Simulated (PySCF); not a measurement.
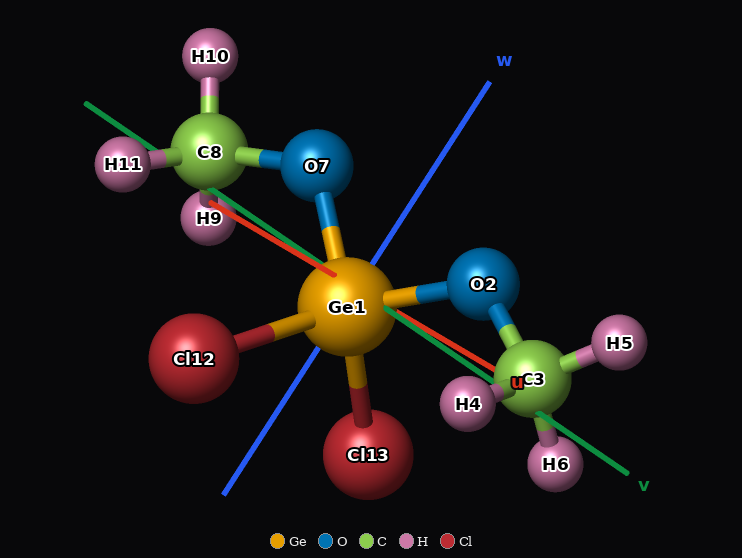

The lines u, v and w are the principal axes of the static dipole polarisability. The computed structure is the end point of a PBE0-D3(BJ)/def2-SVP optimisation. No frequency run is at hand to confirm it as a minimum. Computed with ωB97X-D/def2-SVPD (PySCF 2.14.0).

Along which axis is the molecule most polarisable, and along which least?

Answer. Most along v (close to the long direction C3···C8), least along w.

Give the three principal values.

Answer. u 86.8, v 93.6, w 79.1 bohr³; mean 86.5, anisotropy 12.6 bohr³.

Time and hardware: the TDDFT wB97X-D/def2-SVPD run behind this (13 atoms in its input) took 4.3 min of wall time on one thread of Intel Xeon at 2.5 GHz, with a peak memory of 1.1 GiB. The host was shared with other jobs.
